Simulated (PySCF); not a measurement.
# C3H9ISn: NMR shieldings, spin-spin couplings, relativistic core levels

Aim: compute the NMR shieldings, spin-spin couplings, relativistic core levels of C3H9ISn (`[CH3][Sn]([CH3])([CH3])[I]`).

Computed with PySCF 2.14.0 and routines of our own; the level stands in each step. Atoms count from 0.

## 1. The starting structure

14 atoms, charge 0, multiplicity 1; geometry from: GFN2-xTB.

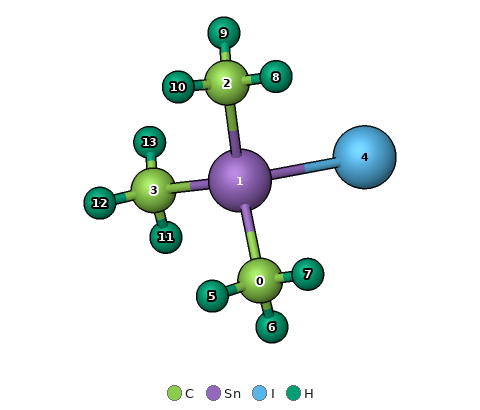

The starting geometry (carbon green, tin purple, iodine blue, hydrogen teal); sticks join atoms by distance alone.

## 2. Geometry optimisation at PBE0-D3(BJ)/def2-SVP

Job settings and geometry (Å):

```
{"job": {"xc": "PBE0", "basis": "def2-SVP", "d3": "d3bj", "grid": 1, "maxiter": 30, "shake": 0.01, "kind": "geom"}, "charge": 0, "multiplicity": 1}
C     -0.716420     1.950830    -0.329990
Sn     0.028440     0.029280     0.350050
C      2.040970    -0.416130    -0.384470
C     -1.352430    -1.620980     0.067780
I      0.288200     0.283170     3.012110
H     -0.874890     1.964850    -1.411370
H     -1.679910     2.181270     0.140400
H     -0.020710     2.767420    -0.079880
H      2.731570     0.401550    -0.096830
H      2.418570    -1.332230     0.088740
H      2.038020    -0.535670    -1.443610
H     -2.325560    -1.382520     0.550810
H     -1.578000    -1.780750    -0.995870
H     -1.005000    -2.525160     0.524380
```

Started as:

```console
> OMP_NUM_THREADS=1 python heavy_run.py task.json out
```

One launch serves the whole session: the jobs run in the order shown.

The program printed:

```text
step   0  E = -631.57270801  max force = 0.029427
step   1  E = -631.57533350  max force = 0.009712
step   2  E = -631.57600870  max force = 0.002774
step   3  E = -631.57619540  max force = 0.001869
step   4  E = -631.57626628  max force = 0.000935
step   5  E = -631.57628851  max force = 0.000710
step   6  E = -631.57629236  max force = 0.000282
optimisation converged
```

It took 86 s on 1 thread of Arm Neoverse V1, shared host; peak memory 0.56 GiB.

Step by step:

```tsv
step	energy from step 0 (eV)	largest force component (eV/Å)
0	0.0000	1.5132
1	-0.0714	0.4994
2	-0.0898	0.1426
3	-0.0949	0.0961
4	-0.0968	0.0481
5	-0.0974	0.0365
6	-0.0975	0.0145
```

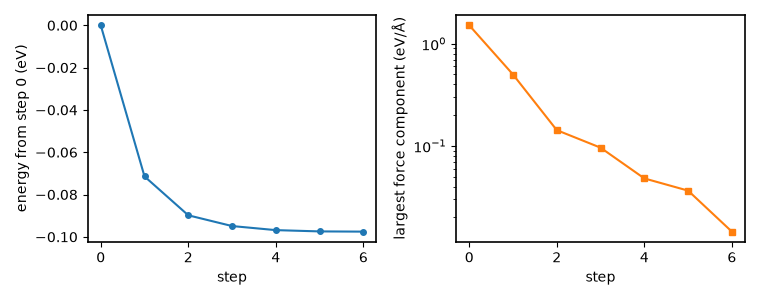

Energy and force, step by step.

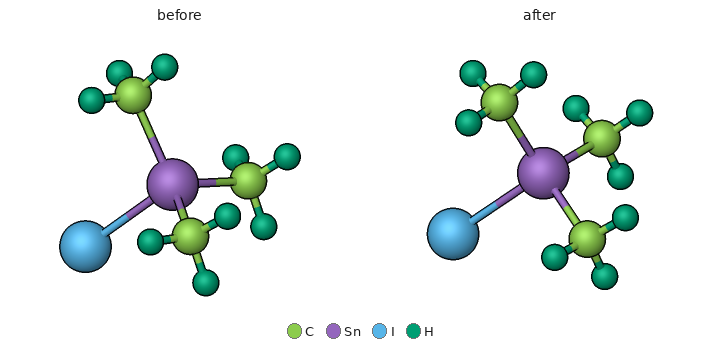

The geometry before (left) and after (right).

Distances of close pairs at the start and the end, largest changes first:

```tsv
bond	before (Å)	after (Å)	change (Å)
Sn1–C2	2.188	2.147	-0.041
Sn1–I4	2.687	2.726	+0.039
C2–H10	1.066	1.100	+0.034
C3–H13	1.071	1.099	+0.028
Sn1–C3	2.170	2.146	-0.024
C0–Sn1	2.170	2.147	-0.024
C3–H11	1.112	1.099	-0.014
C2–H8	1.108	1.098	-0.010
```

The final coordinates are the input of the step that follows.

```tsv
at the end point	value
rotational constants (GHz, main isotopes)	2.386, 0.699, 0.699
dipole moment (D)	3.42
```

## 3. NMR shieldings: PBE0/pcJ-1 I:dyall-v2z Sn:dyall-v2z, spin–orbit

Job settings and geometry (Å):

```
{"job": {"kind": "hnmr", "xc": "PBE0", "basis": {"default": "pcJ-1", "I": "dyall-v2z", "Sn": "dyall-v2z"}, "rel": "so"}, "charge": 0, "multiplicity": 1}
C      0.078951     2.032528    -0.399175
Sn     0.045232     0.028367     0.368899
C      1.695779    -1.156826    -0.323618
C     -1.850533    -0.936308     0.084876
I      0.369155     0.266680     3.065150
H     -0.038528     2.018090    -1.492995
H     -0.738929     2.615599     0.045876
H      1.036400     2.507501    -0.145455
H      2.642168    -0.676344    -0.040645
H      1.649316    -2.155059     0.132235
H      1.651000    -1.255565    -1.418574
H     -2.642555    -0.335053     0.551839
H     -2.060702    -1.037042    -0.990421
H     -1.836255    -1.933167     0.546927
```

With the program's defaults for keys left out, this is: PBE0/pcJ-1 I:dyall-v2z Sn:dyall-v2z GIAO NMR shielding, X2C with spin-orbit coupling, screened-nuclear two-electron part, Gaussian nuclei, gas phase.

The program printed:

```text
spin-free SCF
coarse grid: 53840 points
cycle   1  E = -13411.2238264532  dE = -5.027e-01  |g| = 5.457e-01  |ddm| = 3.044e+00
cycle   2  E = -13411.2080240396  dE =  1.580e-02  |g| = 5.759e-01  |ddm| = 9.205e-01
cycle   3  E = -13411.2837692525  dE = -7.575e-02  |g| = 7.710e-02  |ddm| = 5.109e-01
cycle   4  E = -13411.2843245841  dE = -5.553e-04  |g| = 3.734e-02  |ddm| = 8.128e-02
cycle   5  E = -13411.2844517765  dE = -1.272e-04  |g| = 5.139e-03  |ddm| = 2.540e-02
cycle   6  E = -13411.2844543269  dE = -2.550e-06  |g| = 6.094e-04  |ddm| = 4.888e-03
final grid: 110064 points
cycle   7  E = -13411.2858938004  dE = -6.598e-06  |g| = 4.584e-03  |ddm| = 2.042e-03
cycle   8  E = -13411.2858936900  dE =  1.105e-07  |g| = 1.157e-03  |ddm| = 2.187e-03
cycle   9  E = -13411.2858936367  dE =  5.325e-08  |g| = 1.288e-03  |ddm| = 2.629e-03
cycle  10  E = -13411.2858939519  dE = -3.152e-07  |g| = 2.217e-05  |ddm| = 1.373e-03
cycle  11  E = -13411.2858939520  dE = -1.310e-10  |g| = 3.152e-06  |ddm| = 1.938e-05
converged SCF energy = -13411.2858939520
two-component SCF
cycle   1  E = -13409.7049935380  dE = -1.341e+04  |FDS-SDF| = 1.562e+02
cycle   2  E = -13413.3557579965  dE = -3.651e+00  |FDS-SDF| = 5.154e-01
cycle   3  E = -13413.3570286991  dE = -1.271e-03  |FDS-SDF| = 1.835e-02
cycle   4  E = -13413.3570722754  dE = -4.358e-05  |FDS-SDF| = 9.996e-03
cycle   5  E = -13413.3570793370  dE = -7.062e-06  |FDS-SDF| = 2.283e-03
cycle   6  E = -13413.3570815409  dE = -2.204e-06  |FDS-SDF| = 8.289e-04
cycle   7  E = -13413.3570818901  dE = -3.492e-07  |FDS-SDF| = 3.153e-04
cycle   8  E = -13413.3570819270  dE = -3.691e-08  |FDS-SDF| = 8.027e-05
cycle   9  E = -13413.3570819295  dE = -2.461e-09  |FDS-SDF| = 1.061e-05
converged, E = -13413.3570819295

Field gradients (au) and densities at the nuclei (bohr^-3)
atom        Vxx        Vyy        Vzz        centre      nuclear mean
  0 C     -0.0109    -0.0286     0.0394        125.734        125.732
  1 Sn    -1.7025    -1.7052     3.4077     188488.115     183408.025
  2 C     -0.0109    -0.0289     0.0399        125.734        125.732
  3 C     -0.0107    -0.0284     0.0391        125.734        125.732
  4 I     -3.5633    -3.5678     7.1312     246057.147     238251.207
  5 H     -0.1446    -0.1473     0.2919          0.465          0.465
  6 H     -0.1446    -0.1482     0.2927          0.465          0.465
  7 H     -0.1447    -0.1482     0.2929          0.465          0.465
  8 H     -0.1446    -0.1483     0.2929          0.465          0.465
  9 H     -0.1448    -0.1484     0.2932          0.465          0.465
 10 H     -0.1445    -0.1472     0.2917          0.465          0.465
 11 H     -0.1445    -0.1482     0.2927          0.465          0.465
 12 H     -0.1445    -0.1472     0.2918          0.465          0.465
 13 H     -0.1444    -0.1480     0.2924          0.465          0.465
without picture change
  1 Sn                           3.7132                    399745.152
  4 I                            7.7267                    537967.746

Core orbital energies (eV)
atom   shell        mean    spread
  1 Sn 1s       -29054.619   0.000
  1 Sn 2s        -4409.706   0.000
  1 Sn 3s         -861.248   0.000
  1 Sn 4s         -140.600   0.000
  1 Sn 5s          -17.066   0.000
  1 Sn 2p1/2     -4115.788   0.000
  1 Sn 2p3/2     -3885.573   0.021
  1 Sn 3p1/2      -741.668   0.000
  1 Sn 3p3/2      -699.156   0.064
  1 Sn 4p1/2      -100.320   0.000
  1 Sn 4p3/2       -92.648   0.110
  1 Sn 3d3/2      -488.440   0.061
  1 Sn 3d5/2      -479.799   0.080
  1 Sn 4d3/2       -29.309   0.104
  1 Sn 4d5/2       -28.242   0.153
  4 I  1s       -33017.998   0.000
  4 I  2s        -5125.361   0.000
  4 I  3s        -1044.355   0.000
  4 I  4s         -186.803   0.000
  4 I  5s          -18.503   0.000
  4 I  2p1/2     -4805.183   0.000
  4 I  2p3/2     -4506.995   0.022
  4 I  3p1/2      -911.844   0.000
  4 I  3p3/2      -855.146   0.063
  4 I  4p1/2      -139.987   0.000
  4 I  4p3/2      -128.900   0.168
  4 I  3d3/2      -622.418   0.062
  4 I  3d5/2      -610.655   0.081
  4 I  4d3/2       -53.198   0.208
  4 I  4d5/2       -51.443   0.276

Shielding tensors (ppm)
atom      isotropic    diamagn.    paramagn.     s11        s22        s33       span
  0 C       187.04      251.55      -64.51     178.55     184.79     197.77      19.22
  1 Sn     3394.05     4736.00    -1341.95    3260.39    3459.66    3462.10     201.71
  2 C       187.09      251.58      -64.49     178.86     184.79     197.63      18.77
  3 C       187.06      251.57      -64.51     178.95     184.67     197.55      18.59
  4 I      6187.37     5089.22     1098.15    6094.35    6108.33    6359.42     265.07
  5 H        30.64       30.36        0.28      23.53      27.04      41.34      17.81
  6 H        30.54       29.83        0.71      24.25      28.04      39.34      15.09
  7 H        30.55       29.84        0.71      24.22      28.09      39.33      15.11
  8 H        30.54       29.81        0.73      24.13      28.16      39.32      15.19
  9 H        30.56       29.85        0.71      24.32      27.96      39.39      15.08
 10 H        30.63       30.35        0.28      23.53      27.05      41.30      17.76
 11 H        30.55       29.83        0.72      24.17      28.13      39.33      15.16
 12 H        30.63       30.36        0.27      23.54      27.05      41.30      17.76
 13 H        30.54       29.82        0.72      24.28      27.96      39.39      15.10
```

Run time: 13 min. Hardware: 1 thread of Arm Neoverse V1, shared host; peak memory 2.7 GiB.

In short:

```tsv
quantity	value
energy from spin-orbit coupling	-2.0712 Eh
```

## 4. Spin-spin couplings: PBE0/pcJ-1 I:dyall-v2z Sn:dyall-v2z, spin–orbit

The job, as its differences from that of step 3:

```diff
@@ -1,2 +1,2 @@
-{"job": {"kind": "hnmr", "xc": "PBE0", "basis": {"default": "pcJ-1", "I": "dyall-v2z", "Sn": "dyall-v2z"}, "rel": "so"}, "charge": 0, "multiplicity": 1}
+{"job": {"kind": "hj", "xc": "PBE0", "basis": {"default": "pcJ-1", "I": "dyall-v2z", "Sn": "dyall-v2z"}, "rel": "so", "atoms": [4]}, "charge": 0, "multiplicity": 1}
 C      0.078951     2.032528    -0.399175
```

With the program's defaults for keys left out, this is: PBE0/pcJ-1 I:dyall-v2z Sn:dyall-v2z indirect spin-spin coupling, X2C with spin-orbit coupling, screened-nuclear two-electron part, Gaussian nuclei, gas phase.

The program printed:

```text
spin-free SCF
coarse grid: 53840 points
cycle   1  E = -13411.2238264532  dE = -5.027e-01  |g| = 5.457e-01  |ddm| = 3.044e+00
cycle   2  E = -13411.2080240396  dE =  1.580e-02  |g| = 5.759e-01  |ddm| = 9.205e-01
cycle   3  E = -13411.2837692525  dE = -7.575e-02  |g| = 7.710e-02  |ddm| = 5.109e-01
cycle   4  E = -13411.2843245841  dE = -5.553e-04  |g| = 3.734e-02  |ddm| = 8.128e-02
cycle   5  E = -13411.2844517765  dE = -1.272e-04  |g| = 5.139e-03  |ddm| = 2.540e-02
cycle   6  E = -13411.2844543269  dE = -2.550e-06  |g| = 6.094e-04  |ddm| = 4.888e-03
final grid: 110064 points
cycle   7  E = -13411.2858938004  dE = -6.598e-06  |g| = 4.584e-03  |ddm| = 2.042e-03
cycle   8  E = -13411.2858936900  dE =  1.105e-07  |g| = 1.157e-03  |ddm| = 2.187e-03
cycle   9  E = -13411.2858936367  dE =  5.325e-08  |g| = 1.288e-03  |ddm| = 2.629e-03
cycle  10  E = -13411.2858939519  dE = -3.152e-07  |g| = 2.217e-05  |ddm| = 1.373e-03
cycle  11  E = -13411.2858939520  dE = -1.310e-10  |g| = 3.152e-06  |ddm| = 1.938e-05
converged SCF energy = -13411.2858939520
two-component SCF
cycle   1  E = -13409.7049935380  dE = -1.341e+04  |FDS-SDF| = 1.562e+02
cycle   2  E = -13413.3557579965  dE = -3.651e+00  |FDS-SDF| = 5.154e-01
cycle   3  E = -13413.3570286991  dE = -1.271e-03  |FDS-SDF| = 1.835e-02
cycle   4  E = -13413.3570722754  dE = -4.358e-05  |FDS-SDF| = 9.996e-03
cycle   5  E = -13413.3570793370  dE = -7.062e-06  |FDS-SDF| = 2.283e-03
cycle   6  E = -13413.3570815409  dE = -2.204e-06  |FDS-SDF| = 8.289e-04
cycle   7  E = -13413.3570818901  dE = -3.492e-07  |FDS-SDF| = 3.153e-04
cycle   8  E = -13413.3570819270  dE = -3.691e-08  |FDS-SDF| = 8.027e-05
cycle   9  E = -13413.3570819295  dE = -2.461e-09  |FDS-SDF| = 1.061e-05
converged, E = -13413.3570819295

Indirect spin-spin couplings
  i        j     bonds      J/Hz   K/1e19 T2/J   anisotropy/Hz
  4 127I    0  13C    2       -1.47       -2.42        37.4
  4 127I    1 119Sn   1     1599.70    -1762.83      -634.3
  4 127I    2  13C    2       -1.57       -2.58        36.9
  4 127I    3  13C    2       -1.53       -2.52        36.9
  4 127I    5   1H    3        6.11        2.53        25.2
  4 127I    6   1H    3       -0.21       -0.09         4.4
  4 127I    7   1H    3       -0.20       -0.09         4.5
  4 127I    8   1H    3       -0.18       -0.08         4.7
  4 127I    9   1H    3       -0.24       -0.10         4.1
  4 127I   10   1H    3        5.94        2.46        25.0
  4 127I   11   1H    3       -0.19       -0.08         4.6
  4 127I   12   1H    3        6.00        2.48        25.1
  4 127I   13   1H    3       -0.23       -0.10         4.2
```

Run time: 10 min. Hardware: 1 thread of Arm Neoverse V1, shared host; peak memory 2 GiB.

From this job:

```tsv
quantity	value
energy from spin-orbit coupling	-2.0712 Eh
```

## 5. Relativistic core levels: PBE0/pcJ-1 I:dyall-v2z Sn:dyall-v2z, spin–orbit

The job, as its differences from that of step 4:

```diff
@@ -1,2 +1,2 @@
-{"job": {"kind": "hj", "xc": "PBE0", "basis": {"default": "pcJ-1", "I": "dyall-v2z", "Sn": "dyall-v2z"}, "rel": "so", "atoms": [4]}, "charge": 0, "multiplicity": 1}
+{"job": {"kind": "hxps", "xc": "PBE0", "basis": {"default": "pcJ-1", "I": "dyall-v2z", "Sn": "dyall-v2z"}, "rel": "so", "holes": [[4, "3d"], [1, "3d"]]}, "charge": 0, "multiplicity": 1}
 C      0.078951     2.032528    -0.399175
```

Level: PBE0/pcJ-1 I:dyall-v2z Sn:dyall-v2z core ionisation, delta-SCF with one localised hole, X2C with spin-orbit coupling, screened-nuclear two-electron part, Gaussian nuclei, gas phase.

The program printed:

```text
spin-free SCF
coarse grid: 53840 points
cycle   1  E = -13411.2238264532  dE = -5.027e-01  |g| = 5.457e-01  |ddm| = 3.044e+00
cycle   2  E = -13411.2080240396  dE =  1.580e-02  |g| = 5.759e-01  |ddm| = 9.205e-01
cycle   3  E = -13411.2837692525  dE = -7.575e-02  |g| = 7.710e-02  |ddm| = 5.109e-01
cycle   4  E = -13411.2843245841  dE = -5.553e-04  |g| = 3.734e-02  |ddm| = 8.128e-02
cycle   5  E = -13411.2844517765  dE = -1.272e-04  |g| = 5.139e-03  |ddm| = 2.540e-02
cycle   6  E = -13411.2844543269  dE = -2.550e-06  |g| = 6.094e-04  |ddm| = 4.888e-03
final grid: 110064 points
cycle   7  E = -13411.2858938004  dE = -6.598e-06  |g| = 4.584e-03  |ddm| = 2.042e-03
cycle   8  E = -13411.2858936900  dE =  1.105e-07  |g| = 1.157e-03  |ddm| = 2.187e-03
cycle   9  E = -13411.2858936367  dE =  5.325e-08  |g| = 1.288e-03  |ddm| = 2.629e-03
cycle  10  E = -13411.2858939519  dE = -3.152e-07  |g| = 2.217e-05  |ddm| = 1.373e-03
cycle  11  E = -13411.2858939520  dE = -1.310e-10  |g| = 3.152e-06  |ddm| = 1.938e-05
converged SCF energy = -13411.2858939520
two-component SCF
cycle   1  E = -13409.7049935380  dE = -1.341e+04  |FDS-SDF| = 1.562e+02
cycle   2  E = -13413.3557579965  dE = -3.651e+00  |FDS-SDF| = 5.154e-01
cycle   3  E = -13413.3570286991  dE = -1.271e-03  |FDS-SDF| = 1.835e-02
cycle   4  E = -13413.3570722754  dE = -4.358e-05  |FDS-SDF| = 9.996e-03
cycle   5  E = -13413.3570793370  dE = -7.062e-06  |FDS-SDF| = 2.283e-03
cycle   6  E = -13413.3570815409  dE = -2.204e-06  |FDS-SDF| = 8.289e-04
cycle   7  E = -13413.3570818901  dE = -3.492e-07  |FDS-SDF| = 3.153e-04
cycle   8  E = -13413.3570819270  dE = -3.691e-08  |FDS-SDF| = 8.027e-05
cycle   9  E = -13413.3570819295  dE = -2.461e-09  |FDS-SDF| = 1.061e-05
converged, E = -13413.3570819295

Field gradients (au) and densities at the nuclei (bohr^-3)
atom        Vxx        Vyy        Vzz        centre      nuclear mean
  0 C     -0.0109    -0.0286     0.0394        125.734        125.732
  1 Sn    -1.7025    -1.7052     3.4077     188488.115     183408.025
  2 C     -0.0109    -0.0289     0.0399        125.734        125.732
  3 C     -0.0107    -0.0284     0.0391        125.734        125.732
  4 I     -3.5633    -3.5678     7.1312     246057.147     238251.207
  5 H     -0.1446    -0.1473     0.2919          0.465          0.465
  6 H     -0.1446    -0.1482     0.2927          0.465          0.465
  7 H     -0.1447    -0.1482     0.2929          0.465          0.465
  8 H     -0.1446    -0.1483     0.2929          0.465          0.465
  9 H     -0.1448    -0.1484     0.2932          0.465          0.465
 10 H     -0.1445    -0.1472     0.2917          0.465          0.465
 11 H     -0.1445    -0.1482     0.2927          0.465          0.465
 12 H     -0.1445    -0.1472     0.2918          0.465          0.465
 13 H     -0.1444    -0.1480     0.2924          0.465          0.465
without picture change
  1 Sn                           3.7132                    399745.152
  4 I                            7.7267                    537967.746

Core orbital energies (eV)
atom   shell        mean    spread
  1 Sn 1s       -29054.619   0.000
  1 Sn 2s        -4409.706   0.000
  1 Sn 3s         -861.248   0.000
  1 Sn 4s         -140.600   0.000
  1 Sn 5s          -17.066   0.000
  1 Sn 2p1/2     -4115.788   0.000
  1 Sn 2p3/2     -3885.573   0.021
  1 Sn 3p1/2      -741.668   0.000
  1 Sn 3p3/2      -699.156   0.064
  1 Sn 4p1/2      -100.320   0.000
  1 Sn 4p3/2       -92.648   0.110
  1 Sn 3d3/2      -488.440   0.061
  1 Sn 3d5/2      -479.799   0.080
  1 Sn 4d3/2       -29.309   0.104
  1 Sn 4d5/2       -28.242   0.153
  4 I  1s       -33017.998   0.000
  4 I  2s        -5125.361   0.000
  4 I  3s        -1044.355   0.000
  4 I  4s         -186.803   0.000
  4 I  5s          -18.503   0.000
  4 I  2p1/2     -4805.183   0.000
  4 I  2p3/2     -4506.995   0.022
  4 I  3p1/2      -911.844   0.000
  4 I  3p3/2      -855.146   0.063
  4 I  4p1/2      -139.987   0.000
  4 I  4p3/2      -128.900   0.168
  4 I  3d3/2      -622.418   0.062
  4 I  3d5/2      -610.655   0.081
  4 I  4d3/2       -53.198   0.208
  4 I  4d5/2       -51.443   0.276

hole in 3d5/2 of atom 4
cycle   1  E = -13389.7604613502  dE = -1.339e+04  |FDS-SDF| = 4.795e+00
cycle   2  E = -13390.0420509965  dE = -2.816e-01  |FDS-SDF| = 3.483e+00
cycle   3  E = -13390.4716503979  dE = -4.296e-01  |FDS-SDF| = 1.128e-01
cycle   4  E = -13390.4724808427  dE = -8.304e-04  |FDS-SDF| = 6.242e-02
cycle   5  E = -13390.4733208209  dE = -8.400e-04  |FDS-SDF| = 1.204e-02
cycle   6  E = -13390.4733491383  dE = -2.832e-05  |FDS-SDF| = 2.428e-03
cycle   7  E = -13390.4733499001  dE = -7.618e-07  |FDS-SDF| = 1.002e-03
cycle   8  E = -13390.4733499882  dE = -8.809e-08  |FDS-SDF| = 1.235e-04
converged, E = -13390.4733499882
hole in 3d5/2 of atom 1
cycle   1  E = -13394.6642334102  dE = -1.339e+04  |FDS-SDF| = 4.396e+00
cycle   2  E = -13394.6551487367  dE =  9.085e-03  |FDS-SDF| = 3.675e+00
cycle   3  E = -13395.3272701071  dE = -6.721e-01  |FDS-SDF| = 3.149e-01
cycle   4  E = -13395.3444401149  dE = -1.717e-02  |FDS-SDF| = 1.654e-01
cycle   5  E = -13395.3501837739  dE = -5.744e-03  |FDS-SDF| = 2.306e-02
cycle   6  E = -13395.3502218020  dE = -3.803e-05  |FDS-SDF| = 3.397e-03
cycle   7  E = -13395.3502248294  dE = -3.027e-06  |FDS-SDF| = 1.385e-03
cycle   8  E = -13395.3502253905  dE = -5.611e-07  |FDS-SDF| = 3.674e-04
cycle   9  E = -13395.3502254585  dE = -6.801e-08  |FDS-SDF| = 1.031e-04
converged, E = -13395.3502254585

Core binding energies (eV)
atom   line    delta-SCF   -orbital   splitting
  4 I  3d5/2     622.742     610.65    11.763
  1 Sn 3d5/2     490.035     479.80     8.641
```

It took 11 min on 1 thread of Arm Neoverse V1, shared host; peak memory 2.3 GiB.

Key values:

```tsv
quantity	value
energy from spin-orbit coupling	-2.0712 Eh
```

## 6. Summary of results

| quantity | value |
| --- | --- |
| rotational constants (main isotopes) | 2.39, 0.70, 0.70 GHz |
| energy from spin-orbit coupling (step 3, PBE0/pcJ-1 I:dyall-v2z Sn:dyall-v2z, spin–orbit) | -2.0712 Eh |
| shieldings (step 3, PBE0/pcJ-1 I:dyall-v2z Sn:dyall-v2z, spin–orbit) | C0 187.0, Sn1 3394.1, C2 187.1, C3 187.1, I4 6187.4 ppm |
| energy from spin-orbit coupling (step 4, PBE0/pcJ-1 I:dyall-v2z Sn:dyall-v2z, spin–orbit) | -2.0712 Eh |
| largest reduced coupling (step 4, PBE0/pcJ-1 I:dyall-v2z Sn:dyall-v2z, spin–orbit) | I4–Sn1: J = 1599.7 Hz, K = -1763·10¹⁹ T²/J |
| I4 3d5/2 binding energy (step 5, PBE0/pcJ-1 I:dyall-v2z Sn:dyall-v2z, spin–orbit) | 622.7 eV, 3d3/2 634.5 eV |
| Sn1 3d5/2 binding energy (step 5, PBE0/pcJ-1 I:dyall-v2z Sn:dyall-v2z, spin–orbit) | 490.0 eV, 3d3/2 498.7 eV |
| energy from spin-orbit coupling (step 5, PBE0/pcJ-1 I:dyall-v2z Sn:dyall-v2z, spin–orbit) | -2.0712 Eh |

The optimisation took 6 steps and gained 0.098 eV; among the close pairs (by a distance rule), Sn1–C2 changed most, from 2.188 to 2.147 Å. In step 3, I4 has the widest tensor, 265 ppm.
